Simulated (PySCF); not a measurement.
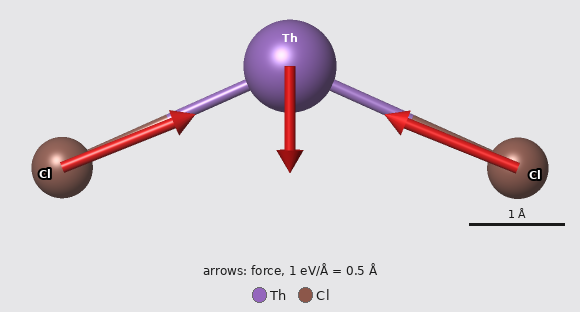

Starting geometry of ThCl2 (charge +2) with the computed forces as red arrows. Style: ball-and-stick. Shown at a tilt.

These are results of RKS PBE0, Th Stuttgart RSC 1997 with ECP60, Cl def2-SVP; non-relativistic Hamiltonian with scalar-relativistic core potentials; density fitting (PySCF), not measurements. (symmetry kept (C2v))

### Is this structure relaxed? If not, where do the atoms go?

It isn't relaxed: the largest force vector, on Cl atoms, is 3.03 eV/Å. The final displacements follow the starting forces only in part (cosine between the two patterns 0.50). Over 9 geometry steps the energy falls by 85.1 kJ/mol. The largest force component goes from 2.8 to 0.00048 eV/Å. The largest moves after the best rigid fit, 0.54 Å, are those of Cl atoms. Largest moves by element: Cl 0.54 Å, Th 0.28 Å. Near-neighbour distances that change, for instance: Cl–Th 2.628 → 2.404 Å. Among the angles between lasting bonds that change: Cl–Th–Cl 131.8° → 102.9°.

The PySCF run behind this (3 atoms in its input) needed 41 s on 2 threads of Arm Neoverse V2. The host was shared with other jobs.
